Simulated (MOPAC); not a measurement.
**Excited-state calculation of C₃H₆BrCl**

- system: C₃H₆BrCl (2-bromo-1-chloropropane), SMILES CC(Br)CCl
- method: RM1, RHF, COSMO solvent water (MOPAC 23.2.5)

The geometry comes from this level: GFN2-xTB.

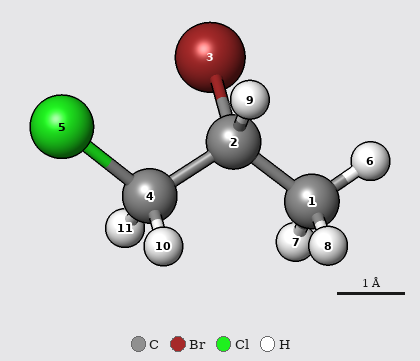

*The structure (ball-and-stick view, seen at a tilt; atoms are numbered from 1 in the order of the input).*

Bond lengths as drawn: Br–C 1.97 Å, C–C 1.52 Å, C–Cl 1.79 Å and C–H 1.09 Å.

Input file (c3h6brcl.mop):
```
1SCF CHARGE=0 MECI ITRY=54 EPS=78.4 C.I.=(28,2) RM1 AUX(PRECISION=9) THREADS=1
C3H6BrCl
CC(Br)CCl
C     0.000000  0    0.000000  0    0.000000  0   0   0   0
C     1.518359  1    0.000000  0    0.000000  0   1   0   0
Br    1.970757  1  109.125860  1    0.000000  0   2   1   0
C     1.516272  1  111.676630  1  121.018750  1   2   1   3
Cl    1.786090  1  111.264760  1  173.192130  1   4   2   1
H     1.087658  1  110.385390  1  177.786600  1   1   2   4
H     1.088225  1  108.467260  1  121.348600  1   1   6   2
H     1.088648  1  108.635810  1  118.105560  1   1   6   7
H     1.091860  1  110.386180  1   49.048160  1   2   4   5
H     1.091287  1  109.948320  1  -69.367700  1   4   2   9
H     1.090808  1  109.770890  1  122.774390  1   4  10   2
```

Hardware: 1 thread of Arm Neoverse N1, 16 GiB of memory available, shared host.

Command:
```bash
mopac c3h6brcl.mop
```

Log:
```
MOPAC v23.2.5
RM1 CALCULATION RESULTS

 *  RM1        - The RM1 Hamiltonian to be used
 *
 *
 *
 *                 CHARGE ON SYSTEM = 0
 *
 *
 *
 *  C.I.=(N,M) - 2 DOUBLY FILLED LEVELS USED IN A C.I. INVOLVING 28 M.O.'S
 *  EPS=78.4   - USE COSMO IMPLICIT SOLVATION MODEL
 *  1SCF       - DO 1 SCF AND THEN STOP
 *  THREADS=1  - MULTI-THREADING NOT USED
 *  ITRY=      - DO A MAXIMUM OF    54 ITERATIONS FOR SCF
 *  AUX        - OUTPUT AUXILIARY INFORMATION
 *  MECI       - M.E.C.I. WORKING TO BE PRINTED
1SCF CHARGE=0 MECI ITRY=54 EPS=78.4 C.I.=(28,2) RM1 AUX(PRECISION=9) THREADS=1
 C3H6BrCl
 CC(Br)CCl
  ATOM    CHEMICAL      BOND LENGTH      BOND ANGLE     TWIST ANGLE
 NUMBER    SYMBOL       (ANGSTROMS)      (DEGREES)       (DEGREES)
   (I)                     NA:I           NB:NA:I       NC:NB:NA:I       NA    NB    NC
     1       C          0.00000000       0.0000000       0.0000000        0     0     0
     2       C          1.51835900  *    0.0000000       0.0000000        1     0     0
     3      Br          1.97075700  *  109.1258600  *    0.0000000        2     1     0
     4       C          1.51627200  *  111.6766300  *  121.0187500  *     2     1     3
     5      Cl          1.78609000  *  111.2647600  *  173.1921300  *     4     2     1
     6       H          1.08765800  *  110.3853900  *  177.7866000  *     1     2     4
     7       H          1.08822500  *  108.4672600  *  121.3486000  *     1     6     2
     8       H          1.08864800  *  108.6358100  *  118.1055600  *     1     6     7
     9       H          1.09186000  *  110.3861800  *   49.0481600  *     2     4     5
    10       H          1.09128700  *  109.9483200  *  -69.3677000  *     4     2     9
    11       H          1.09080800  *  109.7708900  *  122.7743900  *     4    10     2

          CARTESIAN COORDINATES

    NO.       ATOM           X           Y           Z

     1         C          0.0000      0.0000      0.0000
     2         C          1.5184      0.0000      0.0000
     3        Br          2.1641      1.8620      0.0000
     4         C          2.0784     -0.7261      1.2076
     5        Cl          3.8536     -0.8908      1.0986
     6         H         -0.3789      0.5587     -0.8528
     7         H         -0.3833      0.4578      0.9098
     8         H         -0.3703     -1.0219     -0.0614
     9         H          1.9117     -0.4344     -0.9212
    10         H          1.6661     -1.7352      1.2595
    11         H          1.8572     -0.1891      2.1309

           Empirical Formula: C3 H6 Br Cl  =    11 atoms

      MOLECULAR POINT GROUP   :   C1

      RHF CALCULATION, NO. OF DOUBLY OCCUPIED LEVELS = 16

          Number of doubly-occupied levels requested in C.I.: 2
          Total number of M.O.s requested in C.I.:           28
          Calculated number of empty M.O.s requested in C.I.:26
          Index of highest M.O. requested in C.I.:           42
          Number of M.O.s in system:                         26

          NUMBER OF M.O.s REQUESTED IN C.I. IS GREATER THAN THE NUMBER OF ORBITALS

 *                                                                            *
 *     Error and normal termination messages reported in this calculation     *
 *                                                                            *
 * NUMBER OF M.O.s REQUESTED IN C.I. IS GREATER THAN THE NUMBER OF ORBITALS   *
 * JOB ENDED NORMALLY                                                         *
 *                                                                            *

 TOTAL JOB TIME:             0.00 SECONDS

 == MOPAC DONE ==
```

Outcome:

- outcome: refused by the program

Some settings of this run were drawn to be unusual or wrong. The program refused the input: “NUMBER OF M.O.s REQUESTED IN C.I. IS GREATER THAN THE NUMBER OF ORBITALS”
